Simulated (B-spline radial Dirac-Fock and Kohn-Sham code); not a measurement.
Neutral Cf ([Rn] 5f10 7s1 7p1), which is not the ground configuration. Method: the impulse approximation on Dirac–Fock orbitals (average of configuration) (computed with a radial B-spline solver). Open shells are averaged over j.

Before looking at the plot, say what to expect. Its caption: Compton profiles of the subshells 2s1/2, 6p3/2 and 7s1/2, per electron.

2s1/2: J(0) = 0.0242, half width 17 a.u., ⟨p⟩ = 44.8 a.u.; 6p3/2: J(0) = 0.415, half width 1.1 a.u., ⟨p⟩ = 2.05 a.u.; 7s1/2: J(0) = 1.77, half width 0.24 a.u., ⟨p⟩ = 0.603 a.u. Of these the tallest at pz = 0 is 7s1/2.

The computed plot:

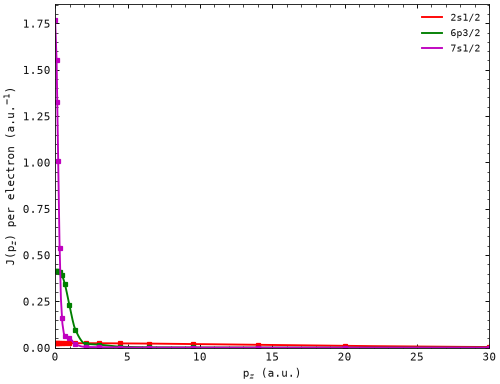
